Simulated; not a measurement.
# PdS₂ and PtS₂ side by side

PdS₂ and PtS₂ in single layers of one structure, both computed with PBE. They differ in one element alone, Pd and Pt, which stand in one column of the periodic table. Each panel has its zero at its own valence-band top.

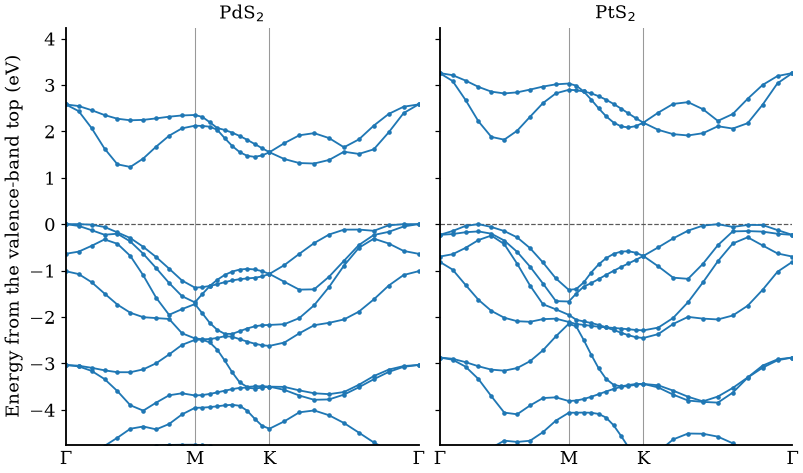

| compound | a (Å) | gap on the path (eV) | kind | valence top | conduction bottom |
| --- | --- | --- | --- | --- | --- |
| PdS₂ | 3.51 | 1.23 | indirect | Γ | between Γ and M (about 50 % of the way from Γ) |
| PtS₂ | 3.54 | 1.82 | indirect | between Γ and M (about 30 % of the way from Γ) | between Γ and M (about 50 % of the way from Γ) |

From PdS₂ to PtS₂ the gap rises, from 1.23 to 1.82 eV. Both gaps are indirect on this path. Spin–orbit coupling is left out, which matters most for the heaviest of them.

What the underlying runs cost (SCF and bands, PBE, 3 atoms, k-mesh 6×6×1, cutoff 420 eV), all on 4 threads of Arm Neoverse V1, shared host:

| formula | wall time |
| --- | --- |
| PdS2 | 2.1 s |
| PtS2 | 2.8 s |
